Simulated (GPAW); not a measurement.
# Charge redistribution in GeSe

GeSe, cubic, space group Fm3̄m (No. 225), a = 5.622 Å. The map shows the electron density less that of free, spherical, neutral atoms set at the same places, in a plane through a Se atom and its nearest Ge neighbour. It comes from a density by PBE in GPAW (a 450 eV cutoff and 6 × 6 × 6 k-points). The cell and the atoms were relaxed with PBE first. Red marks more electrons than in the free atoms, blue fewer; grey discs hide the 0.65 Å about each nucleus in or near the plane.

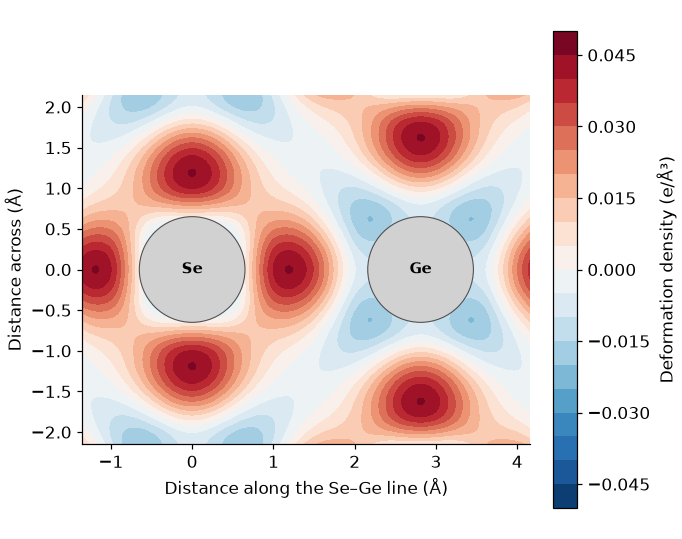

Se and Ge are 2.81 Å apart. Along the line between them the deformation density peaks 1.18 Å from Se, at 0.048 e/Å³; halfway it is 0.043 e/Å³. Counted over the region closer to an atom than to any other, the charges are Se −0.17 e and Ge +0.17 e (positive where electrons were lost). Charges counted in this way are much smaller than oxidation numbers. The structure is taken as given: this run doesn't tell whether it is the form that the compound takes at room conditions.

Unless a measurement is named, the values are calculated.

The run (GPAW, SCF and density, PBE, GeSe, 2 atoms, k-mesh 6×6×6, cutoff 450 eV) took 3.5 s on 4 MPI ranks of Arm Neoverse V2, shared host.
